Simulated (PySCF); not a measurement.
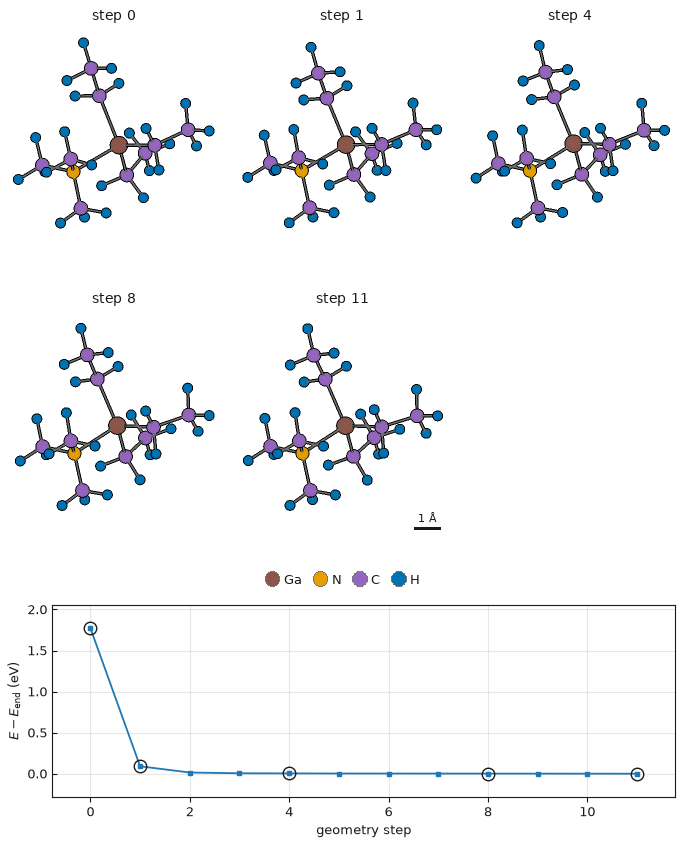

Frames of a relaxation of C9H24GaN, marked on the history of the run. The picture is a ball-and-stick view, seen at a tilt.

The start comes from GFN2-xTB. Its atoms were then displaced at random by about 0.03 Å.

Computed with PBE0-D3(BJ)/def2-SVP geometry optimisation, gas phase in PySCF. 

### What happens along the run?

The energy falls by 1.771 eV in 11 geometry steps. A C atom moves most after the best rigid fit: 0.26 Å. Largest moves by element: C 0.26 Å, H 0.23 Å, Ga 0.11 Å, N 0.07 Å. Some distances before and after: C–H 0.972 → 1.097 Å, C–Ga 2.112 → 2.006 Å, C–H 0.994 → 1.097 Å, C–N 1.553 → 1.462 Å. Among the angles between lasting bonds that change: H–C–H 115.3° → 106.8°, H–C–H 116.8° → 108.3°, C–C–H 104.3° → 112.2°. Cost: 7.3 min on 2 threads of Intel(R) Xeon(R) Platinum 8488C (shared host). From step 0 to 1: a C atom moves most (0.19 Å), energy −1.681 eV. From step 1 to 4: H atoms move most (0.09 Å), energy −0.086 eV. From step 4 to 8: an H atom moves most (0.13 Å), energy −0.002 eV. From step 8 to 11: an H atom moves most (0.09 Å), energy −0.001 eV.
